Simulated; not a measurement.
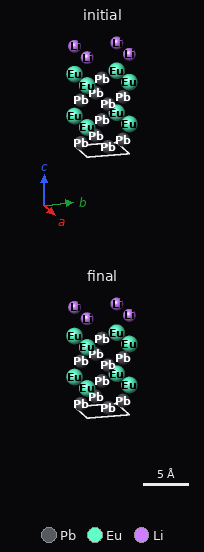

The structure of a slab of composition LiEu$_{2}$Pb$_{6}$ (cut from the Pm-3m phase) before (top) and after (bottom) a constrained relaxation, at one scale.

The picture is a spheres-only view of the cell of the calculation, outlined in the plane, without the vacuum, seen slightly off an axis.

The slab is the (1 0 0) face of EuPb3 with Li on it. 4 atoms are held fixed.

Theory: DFT PBE, scalar-relativistic, plane waves, PAW. Set-up: plane-wave cutoff 420 eV; k-point mesh 6 × 6 × 1; occupations gaussian; smearing width 0.1 eV; collinear spin; dipole correction; atoms relaxed in a fixed cell; force threshold 0.03 eV/Å; at most 70 steps.

**What changed between the two?**

A Pb atom moves most: 0.11 Å along the normal (+c). By element the largest moves are Pb 0.11 Å, Eu 0.10 Å, Li 0.01 Å. The cell stays as it was. Some distances before and after: Eu–Li 3.260 → 3.355 Å, Pb–Pb 3.417 → 3.506 Å, Eu–Pb 3.451 → 3.393 Å, Pb–Pb 3.532 → 3.520 Å. The energy falls by 22.9 meV per cell of the calculation in 2 geometry steps. The largest force component goes from 0.24 to 0.017 eV/Å. The run took 2.8 min on 4 threads of Arm Neoverse V1, with other jobs on the host, peak memory 1.9 GiB.

Limits of the set-up: the periodic images lie only 5.0 Å apart, so the values are limited by the cell's size; 4f states are treated without a Hubbard U.
